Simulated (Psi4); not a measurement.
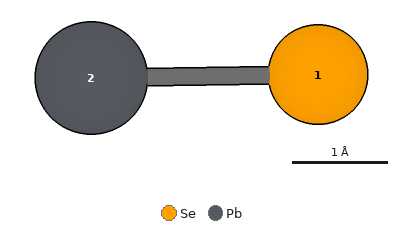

Figure 1. The input geometry (ball-and-stick view, seen on its broad side; atoms are numbered from 1 in the order of the input). Sticks mark near contacts. Bond lengths as drawn: Pb–Se 2.40 Å.

**Property calculation, with input and output: PbSe**

The run: property calculation of PbSe. Method and program: HF/def2-SVPD, RHF, core potentials def2 (Psi4 1.11).

The geometry comes from this level: PBE0-D4/def2-TZVP.

Input (calc.py)
```python
import psi4

psi4.set_memory(1600000000)
psi4.set_num_threads(1)
psi4.core.set_output_file('pbse.out', False)

geom = psi4.geometry("""
Se     0.000000     0.000000    -0.004980
Pb     0.000000     0.000000     2.397170
units angstrom
symmetry c1
""")

psi4.set_options({
    'basis': 'def2-SVPD',
    'reference': 'rhf',
    'puream': True,
    'scf_type': 'pk',
})

e, wfn = psi4.energy('scf', return_wfn=True)
psi4.oeprop(wfn, 'DIPOLE', 'QUADRUPOLE', 'MULLIKEN_CHARGES', 'LOWDIN_CHARGES')
print(f'scf energy: {e:.10f} Eh')
```

Launch command:
```bash
python calc.py
```

What the program printed
```
=> Loading Basis Set <=

    Name: DEF2-SVPD
    Role: ORBITAL
    Keyword: BASIS

    !!!  WARNING: ECP capability is in beta. Please check occupations closely.  !!!

         ---------------------------------------------------------
                                   SCF
                              RHF Reference
                        1 Threads,   1525 MiB Core
         ---------------------------------------------------------

  ==> Geometry <==

    Molecular point group: c1
    Full point group: C_inf_v

    Geometry (in Angstrom), charge = 0, multiplicity = 1:

       Center              X                  Y                   Z               Mass
    ------------   -----------------  -----------------  -----------------  -----------------
         SE           0.000000000000     0.000000000000    -1.735335049251    79.916521800000
         PB           0.000000000000     0.000000000000     0.666814950749   207.976652500000

  Running in c1 symmetry.

  Rotational constants: A = ************  B =      0.05060  C =      0.05060 [cm^-1]
  Rotational constants: A = ************  B =   1517.04046  C =   1517.04046 [MHz]
  Nuclear repulsion =  164.779282551530940

  Charge       = 0
  Multiplicity = 1
  Electrons    = 56
  Nalpha       = 28
  Nbeta        = 28

  ==> Algorithm <==

  SCF Algorithm Type is PK.
  DIIS enabled.
  MOM disabled.
  Fractional occupation disabled.
  Guess Type is SAD.
  Energy threshold   = 1.00e-06
  Density threshold  = 1.00e-06
  Integral threshold = 1.00e-12

  ==> Primary Basis <==

  Basis Set: DEF2-SVPD
    Blend: DEF2-SVPD
    Number of shells: 27
    Number of basis functions: 73
    Number of Cartesian functions: 80
    Spherical Harmonics?: true
    Max angular momentum: 2

  Core potential: DEF2-SVPD
    Number of shells: 4
    Number of ECP primitives: 18
    Number of ECP core electrons: 60
    Max angular momentum: 3

  ==> Integral Setup <==

  Using in-core PK algorithm.
   Calculation information:
      Number of atoms:                   2
      Number of AO shells:              27
      Number of primitives:             58
      Number of atomic orbitals:        80
      Number of basis functions:        73

      Integral cutoff                 1.00e-12
      Number of threads:                 1

  Performing in-core PK
  Using 7298102 doubles for integral storage.
  We computed 69224 shell quartets total.
  Whereas there are 71631 unique shell quartets.

  ==> DiskJK: Disk-Based J/K Matrices <==

    J tasked:                  Yes
    K tasked:                  Yes
    wK tasked:                  No
    Memory [MiB]:             1144
    Schwarz Cutoff:          1E-12

  Minimum eigenvalue in the overlap matrix is 3.7561696880E-03.
  Reciprocal condition number of the overlap matrix is 8.1760841407E-04.
    Using symmetric orthogonalization.

  ==> Pre-Iterations <==

  SCF Guess: Superposition of Atomic Densities via on-the-fly atomic UHF (no occupation information).

   -------------------------
    Irrep   Nso     Nmo
   -------------------------
     A         73      73
   -------------------------
    Total      73      73
   -------------------------

  ==> Iterations <==

                        Total Energy        Delta E     RMS |[F,P]|

   @RHF iter SAD: -2587.13840470077321   -2.58714e+03   0.00000e+00
   @RHF iter   1: -2590.71913196249807   -3.58073e+00   2.29550e-02 ADIIS/DIIS
   @RHF iter   2: -2590.64882580961057    7.03062e-02   1.95046e-02 ADIIS/DIIS
   @RHF iter   3: -2591.39336880222982   -7.44543e-01   2.96948e-03 ADIIS/DIIS
   @RHF iter   4: -2591.43224373286512   -3.88749e-02   6.98856e-04 ADIIS/DIIS
   @RHF iter   5: -2591.43443747708898   -2.19374e-03   1.23547e-04 ADIIS/DIIS
   @RHF iter   6: -2591.43459261955195   -1.55142e-04   5.37152e-05 DIIS
   @RHF iter   7: -2591.43463196018092   -3.93406e-05   2.20157e-05 DIIS
   @RHF iter   8: -2591.43464047833049   -8.51815e-06   5.94378e-06 DIIS
   @RHF iter   9: -2591.43464126030040   -7.81970e-07   8.51267e-07 DIIS
  Energy and wave function converged.

  ==> Post-Iterations <==

    Orbital Energies [Eh]
    ---------------------

    Doubly Occupied:

       1A   -460.753804     2A    -60.580926     3A    -54.197032
       4A    -54.196781     5A    -54.196781     6A     -8.860846
       7A     -6.596569     8A     -6.593514     9A     -6.593514
      10A     -6.216587    11A     -3.902165    12A     -3.902165
      13A     -3.894756    14A     -2.583844    15A     -2.582432
      16A     -2.582432    17A     -2.579963    18A     -2.579963
      19A     -1.124760    20A     -1.123592    21A     -1.123592
      22A     -1.116369    23A     -1.116369    24A     -0.839493
      25A     -0.587704    26A     -0.338524    27A     -0.322030
      28A     -0.322030

    Virtual:

      29A     -0.000645    30A     -0.000645    31A      0.053135
      32A      0.080507    33A      0.103800    34A      0.110633
      35A      0.110633    36A      0.131438    37A      0.131438
      38A      0.173438    39A      0.173438    40A      0.189186
      41A      0.222389    42A      0.276605    43A      0.276605
      44A      0.324279    45A      0.325685    46A      0.325685
      47A      0.389993    48A      0.389993    49A      0.461910
      50A      0.521923    51A      0.560478    52A      0.560478
      53A      0.609833    54A      0.609833    55A      0.703807
      56A      0.738598    57A      0.888378    58A      0.888378
      59A      0.908765    60A      0.908765    61A      0.935939
      62A      0.935939    63A      1.001324    64A      1.229607
      65A      3.664120    66A      3.664120    67A      3.689437
      68A      3.689437    69A      3.803563    70A     20.484581
      71A     20.484581    72A     21.462655    73A     56.851639

    Final Occupation by Irrep:
              A
    DOCC [    28 ]
    NA   [    28 ]
    NB   [    28 ]

  @RHF Final Energy: -2591.43464126030040

   => Energetics <=

    Nuclear Repulsion Energy =            164.7792825515309403
    One-Electron Energy =               -4009.6110977075895789
    Two-Electron Energy =                1253.3971738957579873
    Total Energy =                      -2591.4346412603008503

Computation Completed

Properties will be evaluated at   0.000000,   0.000000,   0.000000 [a0]

Properties computed using the SCF density matrix

 Multipole Moments:

 ------------------------------------------------------------------------------------
     Multipole            Electronic (a.u.)      Nuclear  (a.u.)        Total (a.u.)
 ------------------------------------------------------------------------------------

 L = 1.  Multiply by 2.5417464519 to convert [e a0] to [Debye]
 Dipole X            :          0.0000001            0.0000000            0.0000001
 Dipole Y            :         -0.0000000            0.0000000           -0.0000000
 Dipole Z            :         85.6771984          -83.7743234            1.9028751
 Magnitude           :                                                    1.9028751

 ------------------------------------------------------------------------------------

	total time  =          2 seconds =       0.03 minutes

Properties will be evaluated at   0.000000,   0.000000,   0.000000 [a0]
OEProp: No title given, name of density matrix used for the following properties is 'SCF density'

 Multipole Moments:

 ------------------------------------------------------------------------------------
     Multipole            Electronic (a.u.)      Nuclear  (a.u.)        Total (a.u.)
 ------------------------------------------------------------------------------------

 L = 1.  Multiply by 2.5417464519 to convert [e a0] to [Debye]
 Dipole X            :          0.0000001            0.0000000            0.0000001
 Dipole Y            :         -0.0000000            0.0000000           -0.0000000
 Dipole Z            :         85.6771984          -83.7743234            1.9028751
 Magnitude           :                                                    1.9028751

 L = 2.  Multiply by 1.3450342976 to convert [e a0^2] to [Debye ang]
 Quadrupole XX       :        -34.4348965            0.0000000          -34.4348965
 Quadrupole XY       :          0.0000003            0.0000000            0.0000003
 Quadrupole XZ       :          0.0000006            0.0000000            0.0000006
 Quadrupole YY       :        -34.4348965            0.0000000          -34.4348965
 Quadrupole YZ       :         -0.0000001            0.0000000           -0.0000001
 Quadrupole ZZ       :       -439.1838204          400.5638809          -38.6199395
 Traceless XX        :        134.9163080         -133.5212936            1.3950143
 Traceless YY        :        134.9163080         -133.5212936            1.3950143
 Traceless ZZ        :       -269.8326159          267.0425873           -2.7900287

 ------------------------------------------------------------------------------------
  Mulliken Charges: (a.u.)
   Center  Symbol    Alpha    Beta     Spin     Total
       1    SE    17.35502 17.35502  0.00000 -0.71004
       2    PB    10.64498 10.64498  0.00000  0.71004

   Total alpha = 28.00000, Total beta = 28.00000, Total charge = -0.00000

  Lowdin Charges: (a.u.)
   Center  Symbol    Alpha    Beta     Spin     Total
       1    SE    17.24960 17.24960  0.00000 -0.49920
       2    PB    10.75040 10.75040  0.00000  0.49920

  Total alpha = 28.00000, Total beta = 28.00000, Total charge = -0.00000
```

Standard output
```
scf energy: -2591.4346412603 Eh
```

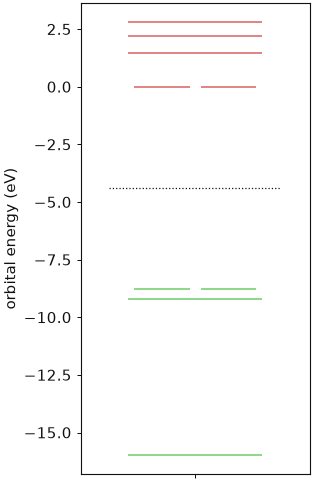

Figure 2. Orbital energies near the frontier; the dotted line parts filled from empty levels, and levels within 0.02 eV of each other stand side by side. Highest filled −8.76 eV, lowest empty −0.02 eV, 8.74 eV apart.

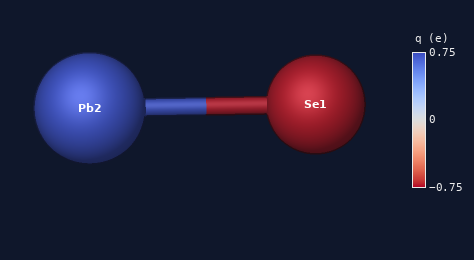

Figure 3. Mulliken charges, as the colour of each atom (ball-and-stick view, seen at a tilt; atoms are numbered from 1 in the order of the input). By element: Se −0.71 and Pb +0.71 e.

Key numbers

- outcome: converged
- total energy: −2591.434641 hartree
- basis functions: 73
- HOMO: −8.76 eV
- LUMO: −0.02 eV
- dipole moment: 4.84 D
- hardware: 1 thread of AMD EPYC (Zen 3), 192 GiB of memory available, shared host
- wall time: 4.8 s
- peak memory: 0.25 GiB
